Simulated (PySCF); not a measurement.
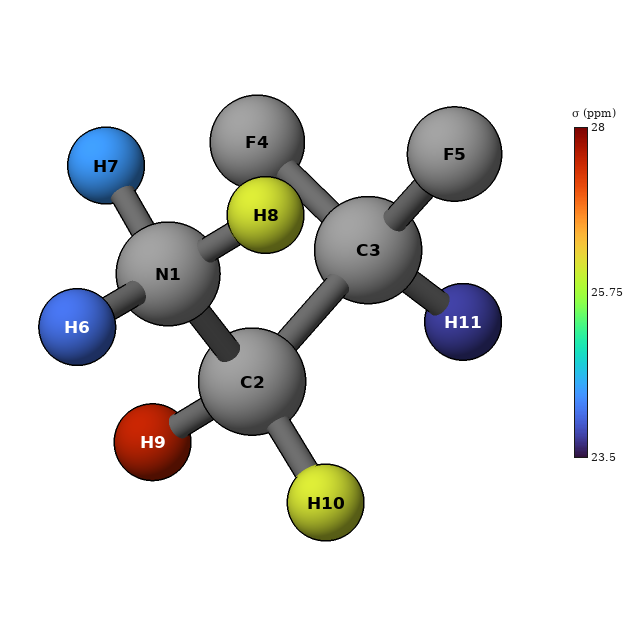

Atoms are coloured by their isotropic NMR shieldings (H only, the others grey). State: charge +1, singlet. Geometry: a distorted geometry made from a computed GFN2-xTB structure, not a minimum. Level of theory: GIAO PBE0/pcSseg-1 NMR shielding, non-relativistic, gas phase (PySCF 2.14.0).

List the isotropic NMR shieldings of the H atoms.

```
atom  σ (ppm)
  H6    24.12
  H7    24.40
  H8    26.12
  H9    27.54
 H10    26.10
 H11    23.79
```

The PBE0/pcSseg-1 NMR shielding run behind this (11 atoms in its input) needed 8 s (wall time) on one thread (processor not recorded).
